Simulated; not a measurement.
# Si2WN4 (monolayer): band edges against the vacuum level

Aim: where the band edges of Si2WN4 (monolayer) lie below the vacuum, level by level.

Program: an electronic-structure code. Level of theory: density functionals and G0W0, plane waves, PAW, Coulomb interaction cut off across the vacuum. Results are calculated unless marked as measured.

### Step 1. Starting point

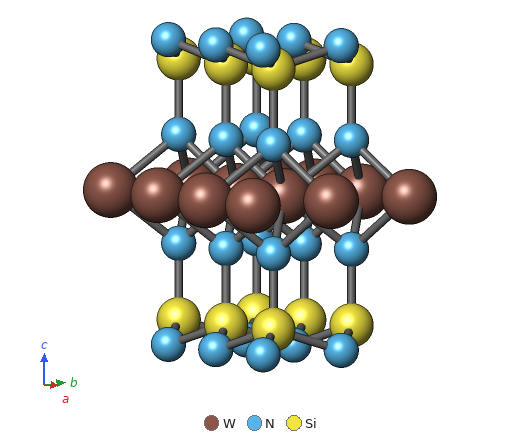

Start, viewed from the side, with the c axis up; tungsten brown, nitrogen blue, silicon yellow. 3×2×1 cells are drawn. Bonds to atoms that aren't drawn are left out. Some periodic images of atoms are drawn too.

The cell holds 7 atoms: 1 W, 4 N and 2 Si. Cell: a = 2.914 Å, b = 2.914 Å, c = 37.200 Å, α = 90.0°, β = 90.0°, γ = 120.0°. It derives from N4Si2W1. Vacuum lies along c.

The structure was relaxed with PBE. The runs that relaxed it are not among those shown. Spin-orbit coupling is left out unless a step names it. The Coulomb interaction is cut off across the vacuum.

### Step 2. PBE, 9×9×1 mesh

The cheap functional maps the bands first; the places of the edges decide which points the dearer methods must see.

This step: DFT, PBE, plane waves, PAW; PAW set soft_1.

input.yaml

```yaml
crystal:
  lattice:
    - [2.9139583244, 0.0, 0.0]
    - [-1.4569791622, 2.5235619345, 0.0]
    - [0.0, 0.0, 37.2]
  atoms:
    - { symbol: W, position: [0.0, 0.0, 0.5] }
    - { symbol: "N", position: [0.3333333333, 0.6666666667, 0.5337160717] }
    - { symbol: "N", position: [0.3333333333, 0.6666666667, 0.4662839283] }
    - { symbol: Si, position: [0.3333333333, 0.6666666667, 0.5806952339] }
    - { symbol: Si, position: [0.3333333333, 0.6666666667, 0.4193047661] }
    - { symbol: "N", position: [0.6666666667, 0.3333333333, 0.5942480184] }
    - { symbol: "N", position: [0.6666666667, 0.3333333333, 0.4057519816] }
  periodic: [true, true, false]
kpoints:
  mp_grid: { grid: [9, 9, 1] }
  band_path:
    path:
      - [0, 0, 0]
      - [0.5, 0, 0]
      - [0.3333333333333, 0.3333333333333, 0]
      - [0, 0, 0]
    npoints: 10
hamiltonian:
  xc: pbe
  pseudopotentials: { kind: paw, paw: { folder: soft_1 } }
scf:
  occupations: { method: fermi_dirac, width: 0.02 }
  n_extra_bands: 6
output:
  eigenvalues: true
  forces: true
  stress: true
  write_density: true
  write_potential: true
  elf: true
  volumetric_format: npy
```

Command:

```
$ dft run input.yaml --threads 3 --pin off --max-ram 92160MiB --backend cuda --events-out ev --progress --plain --runs-dir out --devices 1 --max-vram 13GiB
```

Numbers of over 12 decimals in the logs are rounded to 6 here.

What it wrote:

```text
scf.n_extra_bands = 6 over 21 filled bands (N_el = 42.0): the run solves 27 bands
GPUs: using 1 of 1 available (devices: 1).
Engine: dft, x86_64-unknown-linux-gnu
Pseudopotentials: kind: paw
Pseudopotential: W, paw, valence charge 14, recommended cutoff 420 eV (normal), soft_1/W.paw
Pseudopotential: N, paw, valence charge 5, recommended cutoff 420 eV (normal), soft_1/N.paw
Pseudopotential: Si, paw, valence charge 4, recommended cutoff 420 eV (normal), soft_1/Si.paw
Functional definition: PBE
  parameter kappa = 0.804
  parameter beta = 0.066725
  exchange = pbe_x(kappa = kappa, mu = beta*pi^2/3)
  correlation = pbe_c(beta = beta)
device memory: the entry about to start is reckoned to put 2.0 GiB on a device that reports 56.0 GiB free (of which the cap on the GPU budget leaves the run 13.0 GiB)
GPU FFT provider: cuFFT
GPU libraries: cuBLAS 13.8.2, cuFFT 12.4.0, cuSOLVER 12.3.4
Crystal: 7 atoms, lattice volume = 273.552 Å³
Basis set: ecut = 420 eV, 5309 PW (Γ), exchange–correlation on 40×40×500 points (8 copies of the dense FFT grid, shifted against one another)
Bands: 27, of which v1, the nominal top of the filled ones, is band 21 counted from 1 (20 counted from 0)
Symmetry: 12 space group operations
Space group: P-6m2 (ITA 187), of the structure as read, at distance tolerance 6.5e-5 Å
k-points: 12 of 81 (time reversal used)
Non-local potential: W, projectors of the file, l = 0: 3, l = 1: 2, l = 2: 2, l = 3: 1
Non-local potential: N, projectors of the file, l = 0: 2, l = 1: 2, l = 2: 1
Non-local potential: Si, projectors of the file, l = 0: 2, l = 1: 2, l = 2: 1
PAW form: soft (Blöchl's): semilocal exchange-correlation on the pseudo side does not see the compensation charge
PAW one-centre angular grid: W, 590 points (default); XC on 64 Gauss nodes
PAW one-centre angular grid: N, 110 points (default); XC on 64 Gauss nodes
PAW one-centre angular grid: Si, 110 points (default); XC on 64 Gauss nodes
Initial density: superposition of atomic densities (neutral atoms: chi_scale 0, normalization atom)
Initial wavefunctions: pseudopotential atomic-orbital guess
GPU buffer pool allocated for 100000 grid points (all kernels)
GPU transforms: local potential and band sums: pruned to the plane-wave sphere, on 20×20×250
Functional: x = pbe(κ = 0.804, μ = 0.219515), c = pbe(β = 0.066725)
SCF iter   1: F=—  HF=-13207.504449 eV  |F-HF|=—  |Δ(HF+E_count)|=         —  Δρ=9.32e-2  dr2=2.64e1  ethr=3.10e-3  ⟨swp⟩=15.2  Hψ=2991  notcnv=0
preconditioner: auto → Resta (q_TF=auto, 1.996 Å⁻¹)  ε∞=2.0  [insulator: Δε(μ)=2.292 eV  Ē_g=13.297 eV  σ=0.020 eV  W_gap=1.00  n_scr=22 (ndim 8)  ℏωp=13.1 eV  f_vac=0.709  D(μ)=0.00/eV (n_scr^D=0)  ε∞_Penn≈2.0  vacuum switching on, ρ_ref=1.3e-2 e/Å³]
SCF iter   2: F=—  HF=-13201.128676 eV  |F-HF|=—  |Δ(HF+E_count)|=    6.38e0  Δρ=4.38e-2  dr2=6.16e0  ethr=3.10e-3  ⟨swp⟩=5.8  Hψ=1394  notcnv=0  defer=24
SCF iter   3: F=—  HF=-13200.148290 eV  |F-HF|=—  |Δ(HF+E_count)|=   9.80e-1  Δρ=1.71e-2  dr2=6.97e-1  ethr=3.10e-3  ⟨swp⟩=4.8  Hψ=889  notcnv=0  defer=24
SCF iter   4: F=—  HF=-13200.044949 eV  |F-HF|=—  |Δ(HF+E_count)|=   1.03e-1  Δρ=8.04e-3  dr2=9.77e-2  ethr=1.66e-3  ⟨swp⟩=4.8  Hψ=592  notcnv=0  defer=12
SCF iter   5: F=—  HF=-13200.053153 eV  |F-HF|=—  |Δ(HF+E_count)|=   8.20e-3  Δρ=1.71e-3  dr2=1.58e-2  ethr=2.33e-4  ⟨swp⟩=3.8  Hψ=757  notcnv=0  defer=12
SCF iter   6: F=—  HF=-13200.050926 eV  |F-HF|=—  |Δ(HF+E_count)|=   2.23e-3  Δρ=4.88e-4  dr2=1.01e-3  ethr=3.76e-5  ⟨swp⟩=4.9  Hψ=837  notcnv=0  defer=12
SCF iter   7: F=—  HF=-13200.050601 eV  |F-HF|=—  |Δ(HF+E_count)|=   3.25e-4  Δρ=1.55e-4  dr2=1.23e-4  ethr=2.41e-6  ⟨swp⟩=4.0  Hψ=767  notcnv=0  defer=12
SCF iter   8: F=—  HF=-13200.050626 eV  |F-HF|=—  |Δ(HF+E_count)|=   2.56e-5  Δρ=5.76e-5  dr2=8.99e-6  ethr=2.92e-7  ⟨swp⟩=3.4  Hψ=691  notcnv=0  defer=12
SCF iter   9: F=—  HF=-13200.050661 eV  |F-HF|=—  |Δ(HF+E_count)|=   3.51e-5  Δρ=1.94e-5  dr2=1.38e-6  ethr=2.14e-8  ⟨swp⟩=3.2  Hψ=746  notcnv=0  defer=12
SCF iter  10: F=-13200.050661 eV  HF=-13200.050661 eV  |F-HF|=3.17e-9  |Δ(HF+E_count)|=   2.15e-7  Δρ=1.84e-6  dr2=5.28e-9  ethr=2.38e-10  ⟨swp⟩=29.8  Hψ=5017  notcnv=0
SCF 1 converged in 10 iterations: F = -13200.050661 eV  dr2 = 5.28e-9
[...]
device memory: the entry about to start is reckoned to put 2.3 GiB on a device that reports 50.4 GiB free (of which the cap on the GPU budget leaves the run 13.0 GiB)
NSCF: frozen V_eff on 31 k-points, pencils in batches of 32, up to order 120
WARN: The output density's exchange-correlation potential varies sharply where the density is thin. Do not read a vacuum level from v_tot or v_xc, or from such a field of the output density. On a cell that repeats whose density bears no net charge and no dipole along the vacuum's axis use v_es (v_loc + v_h of the components); under efield.dipole_correction with no amplitude use v_es + v_field, which holds any externa [...]
SCF converged after 10 iterations
Free energy (F): -13200.050661 eV
Harris-Foulkes:  -13200.050661 eV  (|F-HF|=3.17e-9)
Internal energy: -13200.050661 eV  (E = F + TS)
E sigma→0 (E₀):  -13200.050661 eV
Fermi energy:    -4.095876 eV
--- Per-component energies (eV) ---
  E_band       = -858.682295
  E_kinetic    = 1034.301614
  E_local      = -146439.286522  (includes V_loc(G=0)·N_el)
  E_nonlocal   = 155.699204
  E_hartree    = 72635.530822
  E_xc         = -622.254325
  E_vxc        = -633.499107  (∫ρ·V_xc dr)
  E_paw        = -10113.680315  (= ΣΔE_a)
  E_vpaw       = -246.971149  (= ΣTr[D̂ρ^β])
  E_aug_tail   = 0.003757  (compensation charges beyond the density's cutoff)
  E_ewald      = 70149.635103
  E_smearing   = -0.000000  (= −TS)
  E_closure    = -0.000000  (closes the sum)
  Σ components = -13200.050661   (vs F -13200.050661, Δ=0.00e0)
--- Forces (eV/Å), atoms counted from 1 ---
  atom   1  W      0.00000000     0.00000000     0.00000000
  atom   2  N     -0.00000000    -0.00000000    -0.00097916
  atom   3  N     -0.00000000    -0.00000000     0.00097916
  atom   4  Si    -0.00000000    -0.00000000    -0.00134499
  atom   5  Si    -0.00000000    -0.00000000     0.00134499
  atom   6  N     -0.00000000     0.00000000     0.00268178
  atom   7  N     -0.00000000     0.00000000    -0.00268178
  max |Σ_I F_I| component: 4.95e-16 eV/Å
--- 2D stress c σ (N/m, compression-positive) ---
        0.022687      -0.000000       0.000000
        0.000000       0.022687       0.000000
        0.000000       0.000000       0.000000
  P = ½ c Tr σ = 0.0227 N/m
--- Band table (eV; the first three rows and the last of 12) ---
  k-point 0: bands = [... 17 lower, -7.8826, -7.8826, -7.7439, -5.1134, -2.2234, -2.2234, -1.5604, -1.5468, ... 2 higher]
  k-point 1: bands = [... 17 lower, -8.1521, -8.1180, -7.5678, -5.3796, -2.4401, -2.2165, -1.7345, -1.2029 (-1.2029°), ... 2 higher]
  k-point 2: bands = [... 17 lower, -8.6335, -8.5108, -7.6583, -6.1475, -2.2532, -2.1161, -1.5333, -0.4653, ... 2 higher]
  k-point 11: bands = [... 17 lower, -8.5114, -7.9058, -7.6158, -5.4169, -3.0645, -0.4997, -0.0416, 0.2027, ... 2 higher]
  ° read free of the cell's end (the report's vacuum.weakly_bound_levels)
```

Wall time 7.8 s (1 × NVIDIA H100 80GB HBM3 (shared by 6 runs) with 3 threads of AMD EPYC 7R13 (Zen 3), shared host); peak memory 0.99 GiB; 4.8 s of CPU time.

Numbers from this step:

```
filled bands                    : 21
gap                             : 2.049 eV
valence top at                  : Γ
conduction bottom at            : K
least direct gap                : 2.352 eV
cell height                     : 37.2 Å
thickness between outer atoms   : 7.012 Å
ionisation potential (top face) : 5.113 eV
electron affinity (top face)    : 3.065 eV
```

The gap is indirect, with the least direct gap 0.30 eV higher.

Table of planar mean of the electrostatic potential energy by height above the sheet's middle:

```
height above the sheet's middle (Å)  planar mean of the electrostatic potential energy (eV)
                                 -8                                                 -2.8e-4
                                 -6                                                 -0.0121
                                 -4                                                   -8.37
                                 -2                                                   -5.66
                                  0                                                   -23.6
                                  2                                                   -5.66
                                  4                                                   -8.37
                                  6                                                 -0.0121
                                  8                                                 -2.8e-4
```

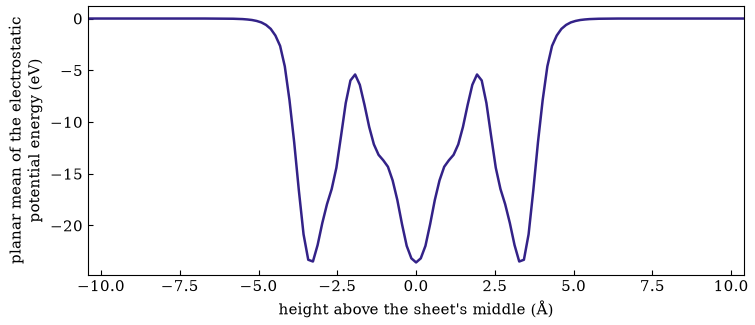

Planar mean of the electrostatic potential energy against height above the sheet's middle.

### Step 3. HSE06, 9×9×1 mesh

The screened hybrid is the usual rung above semilocal functionals: a quarter of exact exchange, cut off beyond a few ångström.

This step: DFT, HSE06, plane waves, PAW; PAW set soft_1.

Edit input.yaml of step 2 so:

```diff
@@ -17,21 +17,12 @@
   band_path:
-    path:
-      - [0, 0, 0]
-      - [0.5, 0, 0]
-      - [0.3333333333333, 0.3333333333333, 0]
-      - [0, 0, 0]
-    npoints: 10
+    path: [[0.0, 0.0, 0.0], [0.5, 0.0, 0.0], [0.3333333333, 0.3333333333, 0.0]]
+    npoints: 1
 hamiltonian:
-  xc: pbe
+  xc: hse06
   pseudopotentials: { kind: paw, paw: { folder: soft_1 } }
 scf:
-  occupations: { method: fermi_dirac, width: 0.02 }
+  occupations: { method: fixed }
   n_extra_bands: 6
+  convergence: { dr2_threshold: 1.0e-10 }
 output:
   eigenvalues: true
-  forces: true
-  stress: true
-  write_density: true
-  write_potential: true
-  elf: true
-  volumetric_format: npy
```

What it wrote:

```text
[...]
GPUs: using 1 of 1 available (devices: 1).
[...]
davidson cushion auto → on  (no smearing: the cushion is to keep the highest requested band from converging to the state above it; pin scf.eigensolver.cushion to override)
[...]
GPU FFT provider: cuFFT
GPU libraries: cuBLAS 13.8.2, cuFFT 12.4.0, cuSOLVER 12.3.4
Crystal: 7 atoms, lattice volume = 273.552 Å³
Basis set: ecut = 420 eV, 5309 PW (Γ)
Bands: 27, of which v1, the nominal top of the filled ones, is band 21 counted from 1 (20 counted from 0)
Symmetry: 12 space group operations
[...]
k-points: 12 of 81 (time reversal used)
[...]
GPU buffer pool allocated for 100000 grid points (all kernels)
[...]
iter 1 solved again at ethr=6.46e-2 eV; its pass at ethr=1.00e-1 eV (dr2=2.71e1 eV) is discarded
[...]
NSCF: frozen V_eff on 3 k-points
hybrid SCF converged: 2 outer / 13 inner (+9 warm-up), last move |dexx| = 7.46e-7 eV, tail = 1.06e-8 eV
Stability not checked: this state was not tested for a lower state beside it, because the functional holds exact exchange (a hybrid, or Hartree-Fock), whose exchange loop this test does not read (fock_operator; see scf.lower_state_search)
Free energy (F): -13201.782618 eV
Frozen-core exchange: fock
[...]
Internal energy: -13201.782618 eV  (E = F + TS)
E sigma→0 (E₀):  -13201.782618 eV
Fermi energy:    -5.602415 eV
[...]
--- Band table (eV; the first three rows and the last of 12) ---
  k-point 0: bands = [... 17 lower, -8.7445, -8.7445, -8.6881, -5.6024, -1.8964, -1.8964, -1.0617, -1.0617, ... 2 higher]
  k-point 1: bands = [... 17 lower, -9.0764, -9.0041, -8.4989, -5.9241, -2.1026, -1.8945, -1.2570, -0.6854, ... 2 higher]
  k-point 2: bands = [... 17 lower, -9.5768, -9.4853, -8.6128, -6.7707, -1.9289, -1.7933, -1.0374, 0.1245, ... 2 higher]
  k-point 11: bands = [... 17 lower, -9.5138, -8.9514, -8.6129, -5.9029, -2.9943, 0.0267, 0.5430, 0.8180, ... 2 higher]
  the weakly bound empty levels are not read free of the cell's end (exact_exchange)
```

The job ended after 27 s (1 × NVIDIA H100 80GB HBM3 (shared by 6 runs) with 3 threads; peak memory 1.8 GiB; 36 s of CPU time).

Numbers from this step:

* gap: 2.608 eV
* valence top at: Γ
* conduction bottom at: K
* least direct gap: 2.909 eV
* cell height: 37.2 Å
* thickness between outer atoms: 7.012 Å
* ionisation potential (top face): 5.603 eV
* electron affinity (top face): 2.994 eV
* exact-exchange fraction: 0.25

The gap stands +0.56 eV against PBE.

### Step 4. PBE0, 9×9×1 mesh

PBE0 keeps its quarter of exact exchange at all distances, which suits crystals with ε∞ near 4 best.

This step: DFT, PBE0, plane waves, PAW; PAW set soft_1.

Edit input.yaml of step 3 so:

```diff
@@ -20,3 +20,3 @@
 hamiltonian:
-  xc: hse06
+  xc: pbe0
   pseudopotentials: { kind: paw, paw: { folder: soft_1 } }
@@ -25,4 +25,7 @@
   n_extra_bands: 6
-  convergence: { dr2_threshold: 1.0e-10 }
 output:
   eigenvalues: true
+  write_density: true
+  write_potential: true
+  elf: true
+  volumetric_format: npy
```

What it wrote:

```text
[...]
GPUs: using 1 of 1 available (devices: 1).
[...]
GPU FFT provider: cuFFT
GPU libraries: cuBLAS 13.8.2, cuFFT 12.4.0, cuSOLVER 12.3.4
Crystal: 7 atoms, lattice volume = 273.552 Å³
Basis set: ecut = 420 eV, 5309 PW (Γ)
Bands: 27, of which v1, the nominal top of the filled ones, is band 21 counted from 1 (20 counted from 0)
Symmetry: 12 space group operations
[...]
k-points: 12 of 81 (time reversal used)
[...]
k-point 0: bands = [... 17 lower, -9.1314, -9.1314, -9.0867, -5.9577, -1.5383, -1.5383, -0.7172, -0.6911, ... 2 higher]
  k-point 1: bands = [... 17 lower, -9.4703, -9.3946, -8.8933, -6.2895, -1.7478, -1.5351, -0.8937, -0.3109, ... 2 higher]
  k-point 2: bands = [... 17 lower, -9.9751, -9.8874, -9.0097, -7.1551, -1.5669, -1.4313, -0.6685, 0.5052, ... 2 higher]
  k-point 11: bands = [... 17 lower, -9.9188, -9.3563, -9.0121, -6.2443, -2.6803, 0.4058, 0.9212, 1.2002, ... 2 higher]
  the weakly bound empty levels are not read free of the cell's end (exact_exchange)
[key lines of the parts left out:]
Free energy (F): -13199.920325 eV
Fermi energy:    -5.957715 eV
```

It took 26 s on 1 × NVIDIA H100 80GB HBM3 (shared by 6 runs) with 3 threads; peak memory 1.8 GiB; 39 s of CPU time.

This step gave:

```yaml
gap: 3.277 eV
valence_top_at: Γ
conduction_bottom_at: K
least_direct_gap: 3.564 eV
ionisation_potential_top_face: 5.958 eV
electron_affinity_top_face: 2.680 eV
```

The gap stands +1.23 eV against PBE.

### Step 5. G0W0@PBE, 87 bands, 9×9×1 mesh

G0W0 replaces the xc potential by the self-energy, built once from these orbitals. Only a window of levels is corrected, while the sums run over the empty bands that the input names. This step takes PAW set soft_1 files.

This step: G0W0 on PBE, plane waves, PAW; PAW set soft_1.

Edit input.yaml of step 4 so:

```diff
@@ -16,7 +16,4 @@
   mp_grid: { grid: [9, 9, 1] }
-  band_path:
-    path: [[0.0, 0.0, 0.0], [0.5, 0.0, 0.0], [0.3333333333, 0.3333333333, 0.0]]
-    npoints: 1
 hamiltonian:
-  xc: pbe0
+  xc: pbe
   pseudopotentials: { kind: paw, paw: { folder: soft_1 } }
@@ -24,8 +21,7 @@
   occupations: { method: fixed }
-  n_extra_bands: 6
-output:
-  eigenvalues: true
-  write_density: true
-  write_potential: true
-  elf: true
-  volumetric_format: npy
+gw:
+  n_empty_bands: 66
+  ecut_chi: 22.5
+  qp_bands: [v2, c2]
+  qp_kpoints: band_edges
+  screening: { model: contour_deformation }
```

What it wrote:

```text
GPUs: using 1 of 1 available (devices: 1).
[...]
GPU FFT provider: cuFFT
GPU libraries: cuBLAS 13.8.2, cuFFT 12.4.0, cuSOLVER 12.3.4
Crystal: 7 atoms, lattice volume = 273.552 Å³
Basis set: ecut = 420 eV, 5309 PW (Γ)
Bands: 28, of which v1, the nominal top of the filled ones, is band 21 counted from 1 (20 counted from 0)
Symmetry: 12 space group operations
[...]
k-points: 12 of 81 (time reversal used)
[...]
1    23     -2.2165   -15.3117    -3.1211   -20.0420  0.7875    -0.5424    -0.6072  root
[...]
11    20     -7.6157   -21.1361     3.6453   -17.1059  0.7821    -8.0034    -8.0006  root
    11    21     -5.4169   -20.6476     1.6903   -19.5198  0.7936    -4.8578    -4.8545  root
    11    22     -3.0645   -16.7697    -2.5135   -20.7773  0.7920    -1.5264    -1.5704  root
    11    23     -0.4997   -15.2363    -4.2329   -21.0490  0.7668     1.1689     1.0800  root
[key lines of the parts left out:]
SCF converged after 10 iterations
Free energy (F): -13200.050639 eV
Fermi energy:    -5.113428 eV
```

Run time: 12 s. Hardware: 1 × NVIDIA H100 80GB HBM3 (shared by 6 runs) with 3 threads; peak memory 1.2 GiB; 17 s of CPU time.

Numbers from this step:

- bands summed: 87
- plane waves in the screening matrix: 29
- G0W0 gap on the mesh: 3.055 eV
- k of the valence top: 0, 0, 0
- k of the conduction bottom: 0.3333, 0.3333, 0
- starting gap on the mesh: 2.049 eV
- least direct G0W0 gap on the computed points: 3.284 eV

The gap on the mesh goes from 2.05 eV to 3.06 eV, a correction of +1.01 eV. Between the two edge states, bare exchange in place of the xc potential would open the gap by 5.13 eV, and correlation takes back 4.13 eV.

### Step 6. G0W0@PBE, 208 bands, 9×9×1 mesh

Another rung: the empty bands reach about as high as the screening cutoff, so the two stay in balance.

Edit input.yaml of step 5 so:

```diff
@@ -22,4 +22,4 @@
 gw:
-  n_empty_bands: 66
-  ecut_chi: 22.5
+  n_empty_bands: 187
+  ecut_chi: 45.0
   qp_bands: [v2, c2]
```

What it wrote:

```text
GPUs: using 1 of 1 available (devices: 1).
[...]
GPU FFT provider: cuFFT
GPU libraries: cuBLAS 13.8.2, cuFFT 12.4.0, cuSOLVER 12.3.4
Crystal: 7 atoms, lattice volume = 273.552 Å³
Basis set: ecut = 420 eV, 5309 PW (Γ)
Bands: 28, of which v1, the nominal top of the filled ones, is band 21 counted from 1 (20 counted from 0)
Symmetry: 12 space group operations
[...]
k-points: 12 of 81 (time reversal used)
[...]
1    23     -2.2165   -15.3117    -3.4726   -20.0420  0.7742    -0.9262    -0.9589  root
[...]
11    20     -7.6157   -21.1361     3.5797   -17.1059  0.7680    -8.0699    -8.0662  root
    11    21     -5.4169   -20.6476     1.3385   -19.5198  0.7811    -5.2068    -5.2063  root
    11    22     -3.0645   -16.7697    -2.9264   -20.7773  0.7816    -1.9648    -1.9833  root
    11    23     -0.4997   -15.2363    -4.6240   -21.0490  0.7567     0.7348     0.6889  root
[key lines of the parts left out:]
SCF converged after 10 iterations
Free energy (F): -13200.050639 eV
Fermi energy:    -5.113428 eV
```

Wall time 27 s (1 × NVIDIA H100 80GB HBM3 (shared by 6 runs) with 3 threads); peak memory 1.4 GiB; 47 s of CPU time.

Numbers from this step:

| Quantity | Value |
| --- | --- |
| bands summed | 208 |
| plane waves in the screening matrix | 215 |
| G0W0 gap on the mesh | 2.977 eV |
| k of the valence top | 0, 0, 0 |
| k of the conduction bottom | 0.3333, 0.3333, 0 |
| starting gap on the mesh | 2.049 eV |
| least direct G0W0 gap on the computed points | 3.223 eV |

Against the run with 9×9×1 mesh, 66 empty bands, screening to 22.5 eV, PAW set soft_1 files, the gap moves by −0.08 eV.

[end of part 1 of 2]

[Paths, hosts, dates, memory and timing lines, banners, echoed tables and standing remarks are left out of the program output.]

[Logs are printed without paths, hosts, clocks, repeated set-up lines and the standing remarks that a program may print on its own settings, such as how far it seeks lower states.]

[Runs of the session that timed out or met a known fault of the program may be left out.]

[Cells called generated may have been cut or substituted from an entry of the Crystallography Open Database or the Materials Project.]

[Hosts, paths, dates, database ids (printed as entryN), source tags and the programs' standing remarks are cut or masked in the printed files.]
